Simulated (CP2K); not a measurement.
# Formamide: bond lengths and angles

Formamide (CH₃NO), its geometry optimised with PBE in CP2K. Hydrogen atoms carry no label.

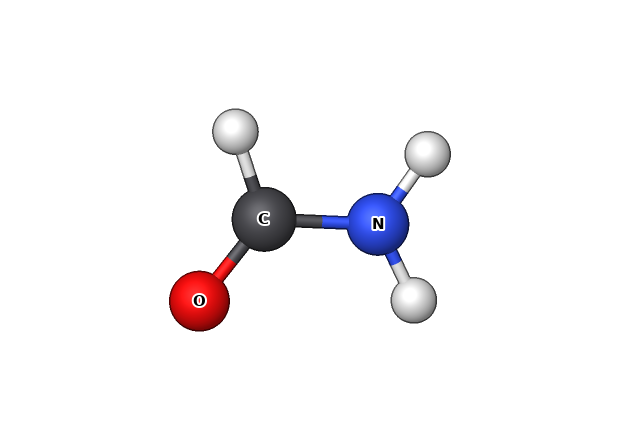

Among the bonds without hydrogen the shortest is a C–O bond with 1.228 Å, the longest an N–C bond with 1.365 Å.

```
bond  length (Å)
 N–C       1.365
 C–O       1.228
```

| angle | degrees |
| --- | --- |
| N–C–O | 124.6 |

Cost of the run (CP2K, relaxation, PBE, CH3NO, 6 atoms, basis TZV2P-MOLOPT): 50 s of wall time on 2 threads of Arm Neoverse V1, shared host.
